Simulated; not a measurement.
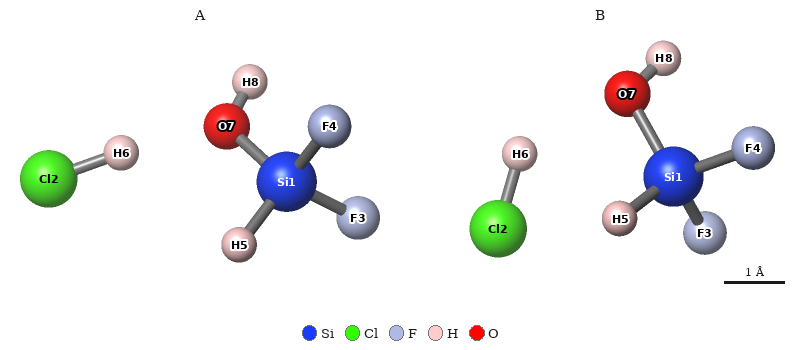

Two geometries of SiH₃OClF₂, drawn at one scale. One is the start of a relaxation, the other its converged end. A ball-and-stick model, seen from a free direction.

Computed with an electronic-structure code, UKS B3LYP-D4/cc-pVDZ. (collinear spin; force threshold 0.03 eV/Å; at most 50 steps)

> Which of the two is the end point?

Structure A is the relaxed one. The run was meant to prepare an end point of a later path (reaction) calculation, from a guessed geometry; whether the relaxed structure still is that end point isn't judged here. Over 17 accepted moves (21 points after the start) the energy falls by 13.3 kJ/mol. Largest force component: 0.92 eV/Å at the start, 0.023 eV/Å at the end. The line search rejected the trial steps at points 3, 9, 10, 17 of the run, counted from 0. The forces were under the threshold at step 15 (counted from 0), but the run went on from there. Cl2 moves most after the best rigid fit: 1.19 Å. Largest moves by element: Cl 1.19 Å, F 0.98 Å, O 0.63 Å, H 0.63 Å, Si 0.24 Å. Some distances before and after: Si1–O7 1.724 → 1.669 Å, Cl2–H6 1.315 → 1.311 Å. Among the angles between lasting bonds that change: Si1–O7–H8 113.3° → 117.8°. Cost: 65 s on 2 threads of Arm Neoverse V2, on a shared host, peak memory 0.28 GiB.

Limits of the set-up: the start holds two separate molecules, 2.3 Å apart at their closest, whose relative position is a soft coordinate.
